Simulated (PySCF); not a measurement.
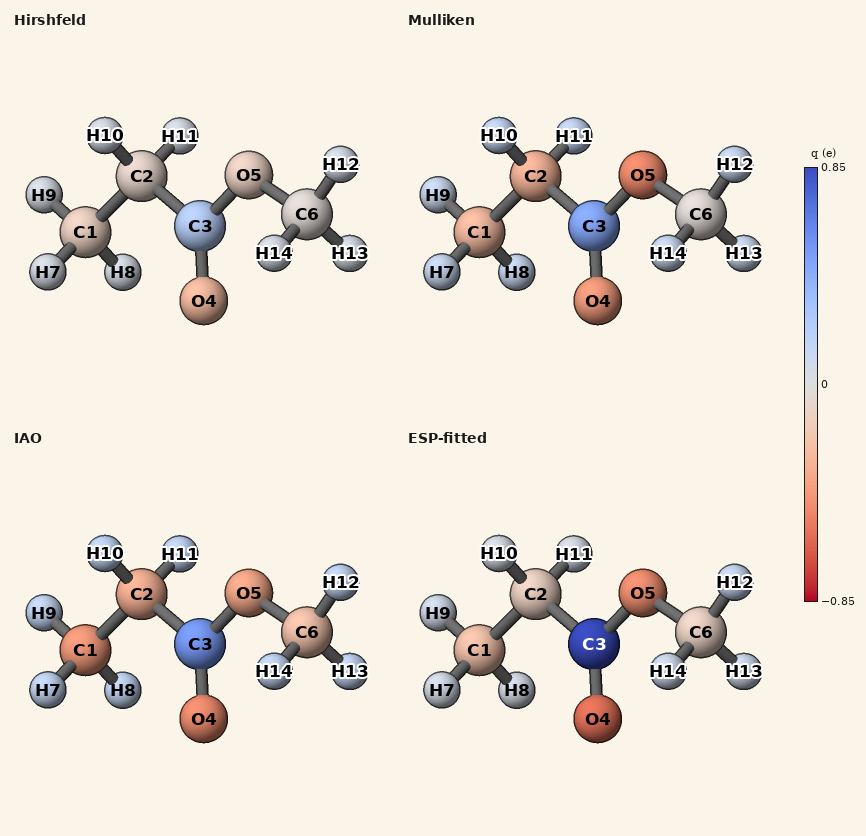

Atomic charges of one calculation by 4 schemes, on one colour scale. The geometry was computed by an optimisation with GFN2-xTB. No frequency run is at hand to confirm it as a minimum. Computed with PBE0/pcSseg-1 (PySCF 2.14.0).

Question: Which scheme gives the most polar picture (largest mean size of the charges)?

Answer: The IAO charges are the largest in size here, and the Hirshfeld charges the smallest.

Question: On which atom do the schemes disagree most?

Answer: On C3 (from 0.22 to 0.85 e).

List the charges (e), one line for each set of equivalent atoms.

```tsv
atom	Hirshfeld	Mulliken	IAO	ESP-fitted
C1	−0.12	−0.26	−0.42	−0.21
C2	−0.07	−0.29	−0.31	−0.12
C3	0.22	0.45	0.52	0.85
O4	−0.25	−0.41	−0.47	−0.57
O5	−0.11	−0.47	−0.35	−0.46
C6	−0.04	−0.03	−0.21	−0.10
H7, H8	0.04	0.12	0.15	0.06
H9	0.04	0.12	0.14	0.08
H10, H11	0.05	0.15	0.16	0.05
H12	0.05	0.13	0.16	0.13
H13, H14	0.05	0.12	0.15	0.10
```

The PBE0/pcSseg-1 NMR shielding run behind this (14 atoms in its input) took 11 s of wall time on one thread (processor not recorded).
